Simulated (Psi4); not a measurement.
**Run report: CH3Cl3Si, single-point calculation**

System: CH3Cl3Si.
Method: wB97X/cc-pVDZ, RKS (Psi4 1.11).

The run did not end well. The geometry comes from this level: PBE0-D4/def2-TZVP.

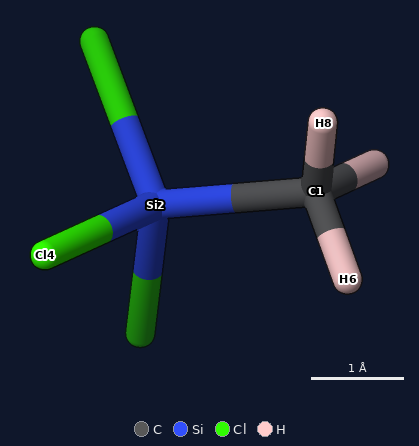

Fig. 1: The structure as given in the input (stick view, seen at a tilt; atoms are numbered from 1 in the order of the input).

The input (job.json)
```
{
  "schema_name": "qcschema_input",
  "schema_version": 1,
  "molecule": {
    "schema_name": "qcschema_molecule",
    "schema_version": 2,
    "symbols": ["C", "Si", "Cl", "Cl", "Cl", "H", "H", "H"],
    "geometry": [-1.37742137, -0.52836742, 1.29654109, 1.07506519, 0.3739768, -0.9990982, 4.46050954, -1.20942472, -0.0634948, 0.12453295, -0.81163737, -4.5395001, 1.51404857, 4.20086118, -1.08432485, -1.59587371, -2.57985411, 1.32432007, -0.84716422, 0.11546227, 3.18381057, -3.17965318, 0.33108002, 0.77629949],
    "molecular_charge": 0,
    "molecular_multiplicity": 1,
    "fix_symmetry": "c1"
  },
  "driver": "energy",
  "model": {
    "method": "wb97x",
    "basis": "cc-pVDZ"
  },
  "keywords": {
    "puream": true,
    "e_convergence": 1e-09,
    "d_convergence": 1e-08,
    "scf_type": "pk",
    "dft_radial_points": 99,
    "dft_spherical_points": 590,
    "scf_properties": ["DIPOLE", "LOWDIN_CHARGES", "QUADRUPOLE"]
  }
}
```

Hardware: 1 thread of Intel Xeon @ 2.50GHz (Skylake/Cascade Lake), 64 GiB of memory available, shared host.

Run as:
```bash
psi4 --qcschema job.json -n 1 --memory 1600MB
```

File result.json
```
{
 "driver": "energy",
 "model": {
  "method": "wb97x",
  "basis": "cc-pVDZ"
 }
}
```

Outcome

- outcome: stopped at the time limit
- wall time: 1.8 min
- peak memory: 0.89 GiB

What went wrong

The run was cut off by its time limit, so the output is incomplete.
